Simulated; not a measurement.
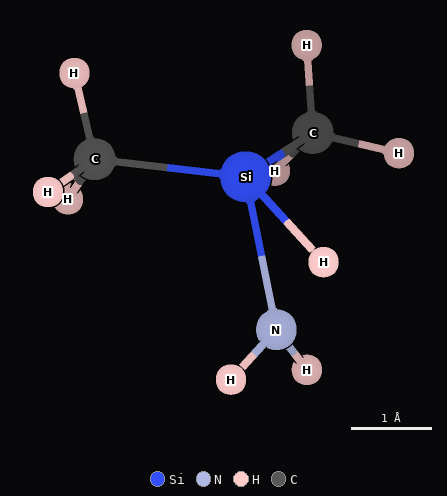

**Figure 1.** The starting structure (ball-and-stick view, seen at a tilt).

## Run report: C₂H₉NSi, molecular dynamics (part 1 of 3)

System: C₂H₉NSi.
Method: RKS revPBE/def2-SVP.

It belongs to a series of runs on one base structure; here: dynamics from the highest image of the converged band.

### What the program printed
```
Engine: dft, aarch64-unknown-linux-gnu
Functional definition: revPBE
  parameter kappa = 1.245
  parameter beta = 0.06672455060314922
  exchange = pbe_x(kappa = kappa, mu = beta*pi^2/3)
  correlation = pbe_c(beta = beta)
1206 factors; their error is unknown
mean field evaluation 1: about -11562.0584 eV, gradient 8.5e1 eV
mean field evaluation 2: about -11522.5856 eV, gradient 1.4e2 eV
mean field evaluation 4: about -11578.3091 eV, gradient 1.4e1 eV
mean field evaluation 8: about -11578.9088 eV, gradient 2.1e-1 eV
mean field evaluation 16: about -11578.8419 eV, gradient 1.5e-3 eV
mean field -11578.84194997 eV, -425.5145932404 hartree, gradient 1.2e-5 eV, S^2 0.000000; 0 other end points of the search recorded, 0 dependent functions left out
the calculation of the forces begins
reference -11578.84199520 eV, -425.5145949027 hartree; 21, 21 occupied and 84, 84 virtual orbitals, 1206 factors
md step     0: t =     0.00 fs  T =   300.0 K  F+E_penalty+E_count = -11578.84194997 eV  E_kin = 0.426558 eV  conserved = -11578.41539197 eV  (30 SCF iters)
these checks for a lower state are left out or cut short: starts, cluster_reference, orbital_swaps, neighbouring_geometries, increment
1206 factors; their error is unknown
mean field -11578.82888299 eV, -425.5141130376 hartree, gradient 1.7e-5 eV, S^2 0.000000; 0 other end points of the search recorded, 0 dependent functions left out
the calculation of the forces begins
reference -11578.82892831 eV, -425.5141147032 hartree; 21, 21 occupied and 84, 84 virtual orbitals, 1206 factors
md step     1: t =     0.50 fs  T =   290.9 K  F+E_penalty+E_count = -11578.82888299 eV  E_kin = 0.413672 eV  conserved = -11578.41521121 eV  (32 SCF iters)
[... from here on the SCF iterations and repeated set-up lines of each step are left out, up to the last step ...]
md step     2: t =     1.00 fs  T =   266.3 K  F+E_penalty+E_count = -11578.79320103 eV  E_kin = 0.378649 eV  conserved = -11578.41455242 eV  (32 SCF iters)
md step     3: t =     1.50 fs  T =   233.4 K  F+E_penalty+E_count = -11578.74542084 eV  E_kin = 0.331804 eV  conserved = -11578.41361682 eV  (32 SCF iters)
md step     4: t =     2.00 fs  T =   202.1 K  F+E_penalty+E_count = -11578.70016754 eV  E_kin = 0.287392 eV  conserved = -11578.41277597 eV  (32 SCF iters)
md step     5: t =     2.50 fs  T =   181.5 K  F+E_penalty+E_count = -11578.67045950 eV  E_kin = 0.258059 eV  conserved = -11578.41240085 eV  (32 SCF iters)
md step     6: t =     3.00 fs  T =   175.5 K  F+E_penalty+E_count = -11578.66211255 eV  E_kin = 0.249470 eV  conserved = -11578.41264206 eV  (32 SCF iters)
md step     7: t =     3.50 fs  T =   181.6 K  F+E_penalty+E_count = -11578.67147728 eV  E_kin = 0.258142 eV  conserved = -11578.41333551 eV  (32 SCF iters)
md step     8: t =     4.00 fs  T =   192.5 K  F+E_penalty+E_count = -11578.68786910 eV  E_kin = 0.273750 eV  conserved = -11578.41411905 eV  (32 SCF iters)
md step     9: t =     4.50 fs  T =   200.0 K  F+E_penalty+E_count = -11578.69901855 eV  E_kin = 0.284365 eV  conserved = -11578.41465316 eV  (32 SCF iters)
md step    10: t =     5.00 fs  T =   198.0 K  F+E_penalty+E_count = -11578.69630927 eV  E_kin = 0.281537 eV  conserved = -11578.41477265 eV  (32 SCF iters)
md step    11: t =     5.50 fs  T =   185.0 K  F+E_penalty+E_count = -11578.67747888 eV  E_kin = 0.262979 eV  conserved = -11578.41449976 eV  (32 SCF iters)
md step    12: t =     6.00 fs  T =   163.5 K  F+E_penalty+E_count = -11578.64645225 eV  E_kin = 0.232481 eV  conserved = -11578.41397137 eV  (32 SCF iters)
md step    13: t =     6.50 fs  T =   139.2 K  F+E_penalty+E_count = -11578.61130742 eV  E_kin = 0.197947 eV  conserved = -11578.41336019 eV  (32 SCF iters)
md step    14: t =     7.00 fs  T =   118.7 K  F+E_penalty+E_count = -11578.58156627 eV  E_kin = 0.168739 eV  conserved = -11578.41282739 eV  (32 SCF iters)
md step    15: t =     7.50 fs  T =   107.7 K  F+E_penalty+E_count = -11578.56559847 eV  E_kin = 0.153098 eV  conserved = -11578.41250022 eV  (32 SCF iters)
md step    16: t =     8.00 fs  T =   109.8 K  F+E_penalty+E_count = -11578.56854847 eV  E_kin = 0.156090 eV  conserved = -11578.41245838 eV  (32 SCF iters)
md step    17: t =     8.50 fs  T =   125.4 K  F+E_penalty+E_count = -11578.59105366 eV  E_kin = 0.178336 eV  conserved = -11578.41271769 eV  (32 SCF iters)
md step    18: t =     9.00 fs  T =   151.8 K  F+E_penalty+E_count = -11578.62901727 eV  E_kin = 0.215800 eV  conserved = -11578.41321698 eV  (30 SCF iters)
md step    19: t =     9.50 fs  T =   183.4 K  F+E_penalty+E_count = -11578.67461922 eV  E_kin = 0.260798 eV  conserved = -11578.41382095 eV  (32 SCF iters)
md step    20: t =    10.00 fs  T =   213.9 K  F+E_penalty+E_count = -11578.71848839 eV  E_kin = 0.304140 eV  conserved = -11578.41434826 eV  (32 SCF iters)
md step    21: t =    10.50 fs  T =   237.7 K  F+E_penalty+E_count = -11578.75256628 eV  E_kin = 0.337942 eV  conserved = -11578.41462418 eV  (32 SCF iters)
md step    22: t =    11.00 fs  T =   252.0 K  F+E_penalty+E_count = -11578.77282032 eV  E_kin = 0.358276 eV  conserved = -11578.41454438 eV  (32 SCF iters)
md step    23: t =    11.50 fs  T =   257.9 K  F+E_penalty+E_count = -11578.78082054 eV  E_kin = 0.366698 eV  conserved = -11578.41412293 eV  (32 SCF iters)
md step    24: t =    12.00 fs  T =   260.2 K  F+E_penalty+E_count = -11578.78345595 eV  E_kin = 0.369958 eV  conserved = -11578.41349774 eV  (32 SCF iters)
md step    25: t =    12.50 fs  T =   265.7 K  F+E_penalty+E_count = -11578.79073642 eV  E_kin = 0.377852 eV  conserved = -11578.41288471 eV  (31 SCF iters)
md step    26: t =    13.00 fs  T =   281.3 K  F+E_penalty+E_count = -11578.81241702 eV  E_kin = 0.399921 eV  conserved = -11578.41249598 eV  (31 SCF iters)
md step    27: t =    13.50 fs  T =   311.0 K  F+E_penalty+E_count = -11578.85472118 eV  E_kin = 0.442268 eV  conserved = -11578.41245283 eV  (31 SCF iters)
md step    28: t =    14.00 fs  T =   355.7 K  F+E_penalty+E_count = -11578.91850852 eV  E_kin = 0.505783 eV  conserved = -11578.41272573 eV  (31 SCF iters)
md step    29: t =    14.50 fs  T =   412.6 K  F+E_penalty+E_count = -11578.99974899 eV  E_kin = 0.586601 eV  conserved = -11578.41314761 eV  (31 SCF iters)
md step    30: t =    15.00 fs  T =   477.2 K  F+E_penalty+E_count = -11579.09207520 eV  E_kin = 0.678570 eV  conserved = -11578.41350511 eV  (31 SCF iters)
md step    31: t =    15.50 fs  T =   546.0 K  F+E_penalty+E_count = -11579.19004491 eV  E_kin = 0.776395 eV  conserved = -11578.41365025 eV  (30 SCF iters)
md step    32: t =    16.00 fs  T =   617.4 K  F+E_penalty+E_count = -11579.29145885 eV  E_kin = 0.877903 eV  conserved = -11578.41355581 eV  (31 SCF iters)
md step    33: t =    16.50 fs  T =   692.5 K  F+E_penalty+E_count = -11579.39787379 eV  E_kin = 0.984575 eV  conserved = -11578.41329832 eV  (31 SCF iters)
md step    34: t =    17.00 fs  T =   774.0 K  F+E_penalty+E_count = -11579.51351460 eV  E_kin = 1.100508 eV  conserved = -11578.41300679 eV  (31 SCF iters)
md step    35: t =    17.50 fs  T =   865.4 K  F+E_penalty+E_count = -11579.64333558 eV  E_kin = 1.230518 eV  conserved = -11578.41281720 eV  (31 SCF iters)
md step    36: t =    18.00 fs  T =   969.2 K  F+E_penalty+E_count = -11579.79094722 eV  E_kin = 1.378105 eV  conserved = -11578.41284196 eV  (31 SCF iters)
md step    37: t =    18.50 fs  T =  1085.7 K  F+E_penalty+E_count = -11579.95691072 eV  E_kin = 1.543766 eV  conserved = -11578.41314509 eV  (30 SCF iters)
md step    38: t =    19.00 fs  T =  1212.6 K  F+E_penalty+E_count = -11580.13779347 eV  E_kin = 1.724078 eV  conserved = -11578.41371569 eV  (29 SCF iters)
md step    39: t =    19.50 fs  T =  1344.6 K  F+E_penalty+E_count = -11580.32632889 eV  E_kin = 1.911868 eV  conserved = -11578.41446040 eV  (28 SCF iters)
md step    40: t =    20.00 fs  T =  1475.2 K  F+E_penalty+E_count = -11580.51273827 eV  E_kin = 2.097500 eV  conserved = -11578.41523802 eV  (28 SCF iters)
md step    41: t =    20.50 fs  T =  1597.0 K  F+E_penalty+E_count = -11580.68667893 eV  E_kin = 2.270744 eV  conserved = -11578.41593505 eV  (29 SCF iters)
md step    42: t =    21.00 fs  T =  1703.6 K  F+E_penalty+E_count = -11580.83881026 eV  E_kin = 2.422297 eV  conserved = -11578.41651347 eV  (30 SCF iters)
md step    43: t =    21.50 fs  T =  1789.4 K  F+E_penalty+E_count = -11580.96131375 eV  E_kin = 2.544323 eV  conserved = -11578.41699108 eV  (30 SCF iters)
md step    44: t =    22.00 fs  T =  1850.0 K  F+E_penalty+E_count = -11581.04772209 eV  E_kin = 2.630373 eV  conserved = -11578.41734906 eV  (30 SCF iters)
md step    45: t =    22.50 fs  T =  1881.9 K  F+E_penalty+E_count = -11581.09328978 eV  E_kin = 2.675807 eV  conserved = -11578.41748302 eV  (30 SCF iters)
md step    46: t =    23.00 fs  T =  1884.4 K  F+E_penalty+E_count = -11581.09656688 eV  E_kin = 2.679299 eV  conserved = -11578.41726748 eV  (30 SCF iters)
md step    47: t =    23.50 fs  T =  1859.9 K  F+E_penalty+E_count = -11581.06119936 eV  E_kin = 2.644505 eV  conserved = -11578.41669395 eV  (30 SCF iters)
md step    48: t =    24.00 fs  T =  1814.5 K  F+E_penalty+E_count = -11580.99597672 eV  E_kin = 2.580033 eV  conserved = -11578.41594392 eV  (30 SCF iters)
md step    49: t =    24.50 fs  T =  1756.0 K  F+E_penalty+E_count = -11580.91214277 eV  E_kin = 2.496845 eV  conserved = -11578.41529757 eV  (30 SCF iters)
md step    50: t =    25.00 fs  T =  1691.0 K  F+E_penalty+E_count = -11580.81927574 eV  E_kin = 2.404322 eV  conserved = -11578.41495339 eV  (30 SCF iters)
md step    51: t =    25.50 fs  T =  1622.8 K  F+E_penalty+E_count = -11580.72234338 eV  E_kin = 2.307427 eV  conserved = -11578.41491597 eV  (31 SCF iters)
md step    52: t =    26.00 fs  T =  1551.9 K  F+E_penalty+E_count = -11580.62157956 eV  E_kin = 2.206542 eV  conserved = -11578.41503757 eV  (30 SCF iters)
md step    53: t =    26.50 fs  T =  1476.6 K  F+E_penalty+E_count = -11580.51464183 eV  E_kin = 2.099494 eV  conserved = -11578.41514765 eV  (31 SCF iters)
md step    54: t =    27.00 fs  T =  1395.4 K  F+E_penalty+E_count = -11580.39922028 eV  E_kin = 1.984076 eV  conserved = -11578.41514475 eV  (30 SCF iters)
md step    55: t =    27.50 fs  T =  1307.9 K  F+E_penalty+E_count = -11580.27470305 eV  E_kin = 1.859696 eV  conserved = -11578.41500665 eV  (31 SCF iters)
md step    56: t =    28.00 fs  T =  1215.2 K  F+E_penalty+E_count = -11580.14266581 eV  E_kin = 1.727915 eV  conserved = -11578.41475110 eV  (30 SCF iters)
md step    57: t =    28.50 fs  T =  1119.9 K  F+E_penalty+E_count = -11580.00669840 eV  E_kin = 1.592298 eV  conserved = -11578.41440006 eV  (31 SCF iters)
md step    58: t =    29.00 fs  T =  1025.5 K  F+E_penalty+E_count = -11579.87208777 eV  E_kin = 1.458117 eV  conserved = -11578.41397102 eV  (31 SCF iters)
md step    59: t =    29.50 fs  T =   936.8 K  F+E_penalty+E_count = -11579.74548809 eV  E_kin = 1.331991 eV  conserved = -11578.41349689 eV  (30 SCF iters)
md step    60: t =    30.00 fs  T =   858.9 K  F+E_penalty+E_count = -11579.63429709 eV  E_kin = 1.221240 eV  conserved = -11578.41305692 eV  (29 SCF iters)
md step    61: t =    30.50 fs  T =   796.5 K  F+E_penalty+E_count = -11579.54532322 eV  E_kin = 1.132540 eV  conserved = -11578.41278368 eV  (30 SCF iters)
md step    62: t =    31.00 fs  T =   752.5 K  F+E_penalty+E_count = -11579.48270197 eV  E_kin = 1.069887 eV  conserved = -11578.41281546 eV  (30 SCF iters)
md step    63: t =    31.50 fs  T =   726.3 K  F+E_penalty+E_count = -11579.44582895 eV  E_kin = 1.032627 eV  conserved = -11578.41320195 eV  (31 SCF iters)
md step    64: t =    32.00 fs  T =   713.8 K  F+E_penalty+E_count = -11579.42869937 eV  E_kin = 1.014865 eV  conserved = -11578.41383402 eV  (30 SCF iters)
md step    65: t =    32.50 fs  T =   708.4 K  F+E_penalty+E_count = -11579.42165420 eV  E_kin = 1.007188 eV  conserved = -11578.41446610 eV  (31 SCF iters)
md step    66: t =    33.00 fs  T =   703.5 K  F+E_penalty+E_count = -11579.41516322 eV  E_kin = 1.000335 eV  conserved = -11578.41482848 eV  (30 SCF iters)
md step    67: t =    33.50 fs  T =   695.7 K  F+E_penalty+E_count = -11579.40394831 eV  E_kin = 0.989187 eV  conserved = -11578.41476088 eV  (31 SCF iters)
md step    68: t =    34.00 fs  T =   685.8 K  F+E_penalty+E_count = -11579.38940743 eV  E_kin = 0.975104 eV  conserved = -11578.41430351 eV  (31 SCF iters)
md step    69: t =    34.50 fs  T =   678.9 K  F+E_penalty+E_count = -11579.37896578 eV  E_kin = 0.965262 eV  conserved = -11578.41370402 eV  (31 SCF iters)
md step    70: t =    35.00 fs  T =   681.5 K  F+E_penalty+E_count = -11579.38228556 eV  E_kin = 0.968962 eV  conserved = -11578.41332341 eV  (31 SCF iters)
md step    71: t =    35.50 fs  T =   697.9 K  F+E_penalty+E_count = -11579.40582538 eV  E_kin = 0.992364 eV  conserved = -11578.41346177 eV  (31 SCF iters)
md step    72: t =    36.00 fs  T =   727.3 K  F+E_penalty+E_count = -11579.44838238 eV  E_kin = 1.034184 eV  conserved = -11578.41419835 eV  (31 SCF iters)
md step    73: t =    36.50 fs  T =   762.8 K  F+E_penalty+E_count = -11579.49996059 eV  E_kin = 1.084599 eV  conserved = -11578.41536112 eV  (31 SCF iters)
md step    74: t =    37.00 fs  T =   793.2 K  F+E_penalty+E_count = -11579.54446897 eV  E_kin = 1.127857 eV  conserved = -11578.41661174 eV  (31 SCF iters)
md step    75: t =    37.50 fs  T =   807.1 K  F+E_penalty+E_count = -11579.56504614 eV  E_kin = 1.147515 eV  conserved = -11578.41753069 eV  (31 SCF iters)
md step    76: t =    38.00 fs  T =   796.8 K  F+E_penalty+E_count = -11579.55058387 eV  E_kin = 1.132908 eV  conserved = -11578.41767580 eV  (31 SCF iters)
md step    77: t =    38.50 fs  T =   763.6 K  F+E_penalty+E_count = -11579.50238253 eV  E_kin = 1.085712 eV  conserved = -11578.41667015 eV  (31 SCF iters)
md step    78: t =    39.00 fs  T =   720.7 K  F+E_penalty+E_count = -11579.43923407 eV  E_kin = 1.024758 eV  conserved = -11578.41447566 eV  (31 SCF iters)
md step    79: t =    39.50 fs  T =   692.9 K  F+E_penalty+E_count = -11579.39694358 eV  E_kin = 0.985198 eV  conserved = -11578.41174536 eV  (29 SCF iters)
md step    80: t =    40.00 fs  T =   708.9 K  F+E_penalty+E_count = -11579.41777581 eV  E_kin = 1.007972 eV  conserved = -11578.40980422 eV  (30 SCF iters)
md step    81: t =    40.50 fs  T =   788.4 K  F+E_penalty+E_count = -11579.53093750 eV  E_kin = 1.121037 eV  conserved = -11578.40990022 eV  (30 SCF iters)
md step    82: t =    41.00 fs  T =   930.3 K  F+E_penalty+E_count = -11579.73497682 eV  E_kin = 1.322775 eV  conserved = -11578.41220179 eV  (30 SCF iters)
md step    83: t =    41.50 fs  T =  1111.2 K  F+E_penalty+E_count = -11579.99562934 eV  E_kin = 1.580001 eV  conserved = -11578.41562821 eV  (30 SCF iters)
md step    84: t =    42.00 fs  T =  1295.8 K  F+E_penalty+E_count = -11580.26116439 eV  E_kin = 1.842448 eV  conserved = -11578.41871658 eV  (30 SCF iters)
md step    85: t =    42.50 fs  T =  1450.8 K  F+E_penalty+E_count = -11580.48341484 eV  E_kin = 2.062852 eV  conserved = -11578.42056279 eV  (31 SCF iters)
md step    86: t =    43.00 fs  T =  1554.6 K  F+E_penalty+E_count = -11580.63148355 eV  E_kin = 2.210442 eV  conserved = -11578.42104120 eV  (31 SCF iters)
md step    87: t =    43.50 fs  T =  1599.4 K  F+E_penalty+E_count = -11580.69455445 eV  E_kin = 2.274082 eV  conserved = -11578.42047225 eV  (30 SCF iters)
md step    88: t =    44.00 fs  T =  1588.6 K  F+E_penalty+E_count = -11580.67797159 eV  E_kin = 2.258711 eV  conserved = -11578.41926009 eV  (30 SCF iters)
md step    89: t =    44.50 fs  T =  1533.2 K  F+E_penalty+E_count = -11580.59766707 eV  E_kin = 2.179952 eV  conserved = -11578.41771554 eV  (30 SCF iters)
md step    90: t =    45.00 fs  T =  1448.3 K  F+E_penalty+E_count = -11580.47541086 eV  E_kin = 2.059314 eV  conserved = -11578.41609725 eV  (31 SCF iters)
md step    91: t =    45.50 fs  T =  1350.3 K  F+E_penalty+E_count = -11580.33465143 eV  E_kin = 1.919986 eV  conserved = -11578.41466524 eV  (30 SCF iters)
md step    92: t =    46.00 fs  T =  1253.7 K  F+E_penalty+E_count = -11580.19629792 eV  E_kin = 1.782625 eV  conserved = -11578.41367258 eV  (29 SCF iters)
md step    93: t =    46.50 fs  T =  1168.5 K  F+E_penalty+E_count = -11580.07468511 eV  E_kin = 1.661404 eV  conserved = -11578.41328121 eV  (30 SCF iters)
md step    94: t =    47.00 fs  T =  1098.3 K  F+E_penalty+E_count = -11579.97505163 eV  E_kin = 1.561591 eV  conserved = -11578.41346063 eV  (30 SCF iters)
md step    95: t =    47.50 fs  T =  1040.9 K  F+E_penalty+E_count = -11579.89396452 eV  E_kin = 1.479979 eV  conserved = -11578.41398530 eV  (30 SCF iters)
md step    96: t =    48.00 fs  T =   990.4 K  F+E_penalty+E_count = -11579.82271596 eV  E_kin = 1.408175 eV  conserved = -11578.41454090 eV  (29 SCF iters)
md step    97: t =    48.50 fs  T =   940.5 K  F+E_penalty+E_count = -11579.75212860 eV  E_kin = 1.337270 eV  conserved = -11578.41485822 eV  (31 SCF iters)
md step    98: t =    49.00 fs  T =   887.5 K  F+E_penalty+E_count = -11579.67673946 eV  E_kin = 1.261942 eV  conserved = -11578.41479786 eV  (31 SCF iters)
```

Timing: the revPBE/def2-SVP dynamics run behind this (13 atoms in its input) took 5 min on 2 threads of Arm Neoverse V2, with a peak memory of 0.13 GiB. Launch command: `dft run input.yaml --threads 2 --pin off --max-ram 3072MiB --backend cpu --events-out ev --progress --plain --runs-dir out`. The host was shared with other jobs. The program was a development build.
